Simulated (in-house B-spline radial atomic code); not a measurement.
Atomic einsteinium (Es) in the configuration [Rn] 5f11 7s2 (open shells shared over both j by 2j + 1). Method: Dirac-Hartree-Fock, average of configuration, Fermi nucleus, basis-set limit; computed with an in-house B-spline radial code. One electron is taken from each of the shells shown in turn, and the ion is relaxed; bars are coloured by l. Wanted, and plotted below: the relaxation energy, Koopmans' value −ε less the difference of self-consistent energies, as a share of −ε.

Among the shells shown the largest bar is that of 6p3/2. 1s: −ε = 139.5 keV, relaxed 139.4 keV, relaxation 115.4 eV (0.083 %); 2s: −ε = 27.01 keV, relaxed 26.93 keV, relaxation 70.5 eV (0.26 %); 2p1/2: −ε = 26.09 keV, relaxed 26.01 keV, relaxation 76.9 eV (0.29 %); 2p3/2: −ε = 20.53 keV, relaxed 20.46 keV, relaxation 69.2 eV (0.34 %); 3s: −ε = 7065 eV, relaxed 7023 eV, relaxation 42.1 eV (0.60 %); 3p1/2: −ε = 6645 eV, relaxed 6601 eV, relaxation 43.9 eV (0.66 %); 3p3/2: −ε = 5328 eV, relaxed 5289 eV, relaxation 39.6 eV (0.74 %); 3d3/2: −ε = 4678 eV, relaxed 4634 eV, relaxation 43.6 eV (0.93 %).

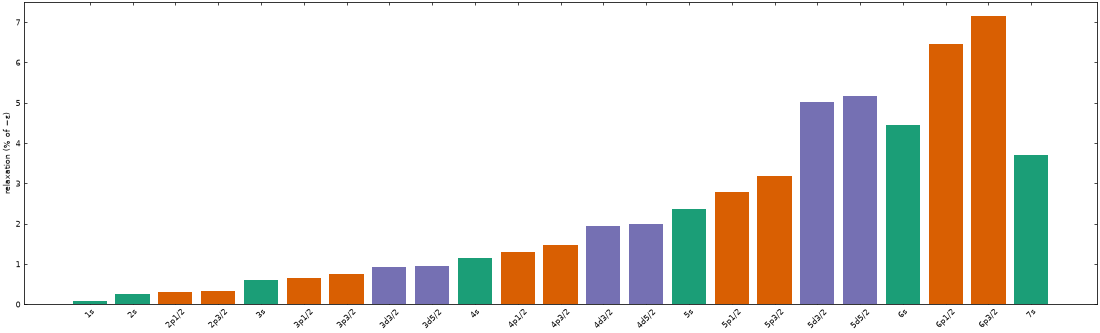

Timing: 24 timed runs behind this took 2.6 to 3.4 s of wall time each (median 3.2 s), on one thread (processor not recorded).
